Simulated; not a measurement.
# Unstable phonons of YSb

YSb in the cubic space group Pm3̄m, a = 3.802 Å. The phonons were computed with PBE from force constants that density-functional perturbation theory gave on 4 × 4 × 4 wavevectors, at the computed lattice constants.

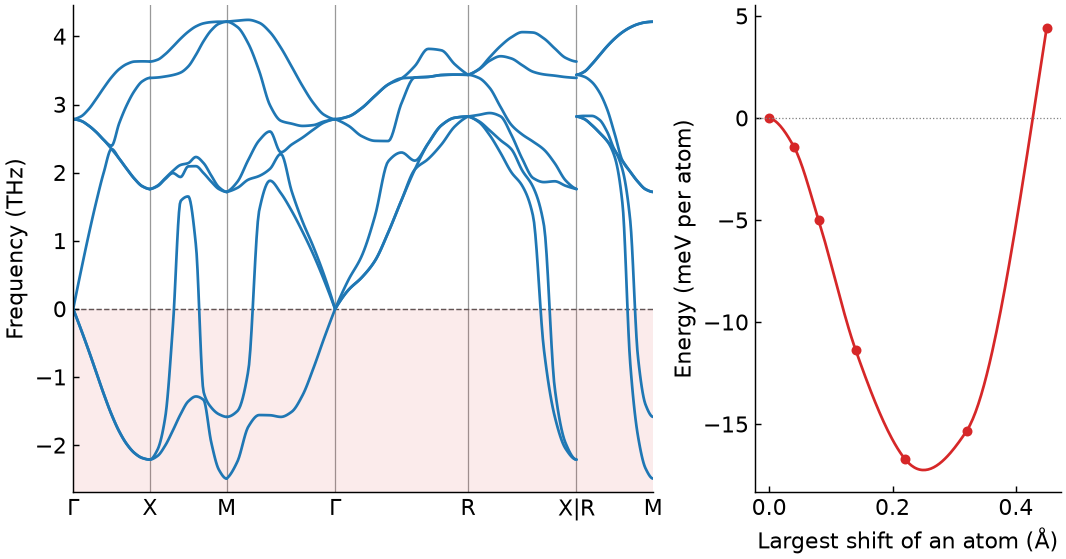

What lies below zero in the plot are imaginary frequencies. Two branches dip below zero; the softest mode has 2.49i THz, at M. In the harmonic approximation the energy therefore falls when the atoms are displaced along that mode, so this structure of YSb isn't a minimum of the energy with PBE. In it Sb has 100 % of the kinetic energy. The right-hand panel shows the energy as the atoms are moved along this pattern in the fixed cell: it falls to −16.7 meV per atom at a shift of about 0.22 Å and then rises again, one side of a double well. Interpolated over the whole Brillouin zone, roughly 15 % of the modes are imaginary. Whether the structure survives at higher temperature isn't settled by this: that takes anharmonic calculations.

This is a hypothetical crystal: its structure was drawn up for calculations, not measured.

Cost of the run (DFPT phonons, PBE, YSb, 2 atoms, k-mesh 12×12×12, cutoff 420 eV, q-mesh 4×4×4): 5.9 min of wall time on 4 threads of Arm Neoverse V2, shared host.
